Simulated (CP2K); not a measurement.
**C7H15Br (1-bromoheptane): a first try and a second**

Wanted: the energy of C7H15Br (1-bromoheptane), GFN2-xTB.

The results are computed with CP2K 2026.2.

3 further runs of the same task are left out: 2 that didn't finish, 1 set aside as unsound or not needed.

**1. Starting point**

C7H15Br has 23 atoms, charge 0, and is taken as a singlet. SMILES: `CCCCCCCBr`. The coordinates come from a GFN2-xTB relaxation. This is one conformer, not always the lowest.

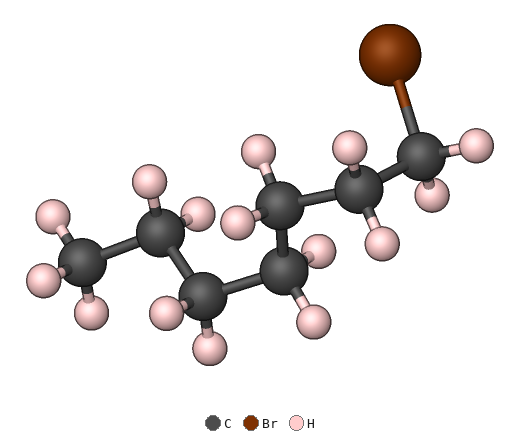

Viewed from a chosen angle; carbon dark grey, bromine brown, hydrogen pink.

**2. Try one**

run.inp reads:

```
&GLOBAL
 PROJECT_NAME run
 RUN_TYPE ENERGY
 PRINT_LEVEL MEDIUM
&END GLOBAL

&FORCE_EVAL
 METHOD QUICKSTEP
 &DFT
  CHARGE -2
  # Quickstep
  &QS
   METHOD XTB
   EPS_DEFAULT 1.0E-10
   &XTB
    GFN_TYPE TBLITE
    &TBLITE
     METHOD GFN2
    &END TBLITE
    CHECK_ATOMIC_CHARGES F
   &END XTB
  &END QS
  &POISSON
   PERIODIC NONE
   POISSON_SOLVER ANALYTIC
  &END POISSON
  &SCF
   SCF_GUESS ATOMIC
   EPS_SCF 1.0E-06
   MAX_SCF 71
   ADDED_MOS 2
   &DIAGONALIZATION
    ALGORITHM STANDARD
   &END DIAGONALIZATION
   &MIXING
    METHOD DIRECT_P_MIXING
    ALPHA 0.4
   &END MIXING
  &END SCF
  # extra output
  &PRINT
   &MOMENTS
    PERIODIC F
    REFERENCE COM
    MAX_MOMENT 1
   &END MOMENTS
   &MO ON
    ENERGIES T
    OCCUPATION_NUMBERS T
    NDIGITS 6
    &EACH
     QS_SCF 0
    &END EACH
    ADD_LAST NUMERIC
   &END MO
   &HIRSHFELD OFF
   &END HIRSHFELD
  &END PRINT
 &END DFT
 # structure
 &SUBSYS
  &CELL
   ABC 14.7 14.2 12.1
   PERIODIC NONE
  &END CELL
  &COORD
   C      2.511400     2.114960     1.163610
   C      1.457590     1.035690     0.947470
   C      1.200590     0.792740    -0.538300
   C      0.216150    -0.346870    -0.803920
   C     -1.203180    -0.021190    -0.340490
   C     -2.242570    -1.040180    -0.808240
   C     -2.059270    -2.426380    -0.217810
   Br    -2.237030    -2.414090     1.730270
   H      2.681110     2.275550     2.225700
   H      2.189840     3.055760     0.721620
   H      3.455190     1.827330     0.704970
   H      0.532410     1.339830     1.438920
   H      1.791430     0.105070     1.412270
   H      2.150670     0.551770    -1.022290
   H      0.822810     1.710770    -0.995480
   H      0.580150    -1.244080    -0.298830
   H      0.199110    -0.551350    -1.878470
   H     -1.231600     0.039400     0.748470
   H     -1.485830     0.958000    -0.733780
   H     -3.240070    -0.673480    -0.552650
   H     -2.192720    -1.140830    -1.896880
   H     -2.823430    -3.114010    -0.579310
   H     -1.072740    -2.834410    -0.426850
  &END COORD
  &TOPOLOGY
   &CENTER_COORDINATES
   &END CENTER_COORDINATES
  &END TOPOLOGY
 &END SUBSYS
&END FORCE_EVAL
```

Launch:

```bash
OMP_NUM_THREADS=1 cp2k.psmp run.inp > run.out
```

Output:

```text
CP2K| version string:                                       CP2K version 2026.2
[...]
 GLOBAL| Method name                                                        CP2K
[...]
 GLOBAL| Run type                                                         ENERGY
[...]
                             - Atoms:                                         23
[...]
                             - Spherical basis functions:                     52
[...]
 Number of electrons:                                                         52
[...]
  *** SCF run converged in    32 steps ***
[...]
  Fermi energy:                                                 0.27306228706135
[...]
 TB_DIPOLE| Moment [Debye]          9.24879053       9.76716436       1.22380802
 TB_DIPOLE| Derivative [a.u.]       0.00000000       0.00000000       0.00000000
[...]
 ENERGY| Total FORCE_EVAL ( QS ) energy [hartree]            -26.677976006006876
[...]
```

Run time: 0.4 s. Hardware: 1 thread of Arm Neoverse V1, shared host.

**3. What went wrong**

It ran to the end. The result can't be trusted all the same.

The fault: the charge typed isn't that of the species meant. To mend it: charge 0 in place of -2.

**4. Second attempt**

run.inp reads:

```
&FORCE_EVAL
  METHOD QS
  &DFT
    # Quickstep
    &QS
      METHOD XTB
      EPS_DEFAULT 1.0E-10
      &XTB
        GFN_TYPE TBLITE
        &TBLITE
          METHOD GFN2
        &END TBLITE
        CHECK_ATOMIC_CHARGES F
      &END XTB
    &END QS
    &POISSON
      PERIODIC NONE
      POISSON_SOLVER ANALYTIC
    &END POISSON
    # self-consistent field
    &SCF
      SCF_GUESS ATOMIC
      EPS_SCF 1.0E-06
      MAX_SCF 150
      ADDED_MOS 2
      &DIAGONALIZATION
        ALGORITHM STANDARD
      &END DIAGONALIZATION
      &MIXING
        METHOD DIRECT_P_MIXING
        ALPHA 0.4
      &END MIXING
    &END SCF
    # extra output
    &PRINT
      &MOMENTS
        PERIODIC F
        REFERENCE COM
        MAX_MOMENT 1
      &END MOMENTS
      &MO ON
        ENERGIES T
        OCCUPATION_NUMBERS T
        NDIGITS 6
        &EACH
          QS_SCF 0
        &END EACH
        ADD_LAST NUMERIC
      &END MO
      &HIRSHFELD OFF
      &END HIRSHFELD
    &END PRINT
  &END DFT
  # structure
  &SUBSYS
    &CELL
      ABC 14.7 14.2 12.1
      PERIODIC NONE
    &END CELL
    &COORD
      C      2.511400     2.114960     1.163610
      C      1.457590     1.035690     0.947470
      C      1.200590     0.792740    -0.538300
      C      0.216150    -0.346870    -0.803920
      C     -1.203180    -0.021190    -0.340490
      C     -2.242570    -1.040180    -0.808240
      C     -2.059270    -2.426380    -0.217810
      Br    -2.237030    -2.414090     1.730270
      H      2.681110     2.275550     2.225700
      H      2.189840     3.055760     0.721620
      H      3.455190     1.827330     0.704970
      H      0.532410     1.339830     1.438920
      H      1.791430     0.105070     1.412270
      H      2.150670     0.551770    -1.022290
      H      0.822810     1.710770    -0.995480
      H      0.580150    -1.244080    -0.298830
      H      0.199110    -0.551350    -1.878470
      H     -1.231600     0.039400     0.748470
      H     -1.485830     0.958000    -0.733780
      H     -3.240070    -0.673480    -0.552650
      H     -2.192720    -1.140830    -1.896880
      H     -2.823430    -3.114010    -0.579310
      H     -1.072740    -2.834410    -0.426850
    &END COORD
    &TOPOLOGY
      &CENTER_COORDINATES
      &END CENTER_COORDINATES
    &END TOPOLOGY
  &END SUBSYS
&END FORCE_EVAL

&GLOBAL
  PROJECT run
  RUN_TYPE ENERGY
  PRINT_LEVEL MEDIUM
&END GLOBAL
```

Launch:

```bash
OMP_NUM_THREADS=1 cp2k.psmp -i run.inp > run.out 2>&1
```

Output:

```text
CP2K| version string:                                       CP2K version 2026.2
[...]
 GLOBAL| Method name                                                        CP2K
[...]
 GLOBAL| Run type                                                         ENERGY
[...]
                             - Atoms:                                         23
[...]
                             - Spherical basis functions:                     52
[...]
 Number of electrons:                                                         50
[...]
  *** SCF run converged in    14 steps ***
[...]
  Fermi energy:                                                -0.24444052011258
[...]
 TB_DIPOLE| Moment [Debye]          0.37702682       0.57593967      -2.00998156
 TB_DIPOLE| Derivative [a.u.]       0.00000000       0.00000000       0.00000000
[...]
 ENERGY| Total FORCE_EVAL ( QS ) energy [hartree]            -26.733177018189007
[...]
```

Run time: 0.32 s. Hardware: 1 thread of Arm Neoverse V1, shared host.

**5. Results**

Level: GFN2-xTB.

```
                                 quantity         value
                             total energy  -26.73318 Eh
dipole moment (from atomic charges alone)        2.12 D
                              HOMO energy     -10.92 eV
                              LUMO energy      -5.77 eV
                            HOMO–LUMO gap       5.14 eV
```

What this shows: The dipole comes from point charges on the atoms alone, without atomic dipoles, so it is partial.
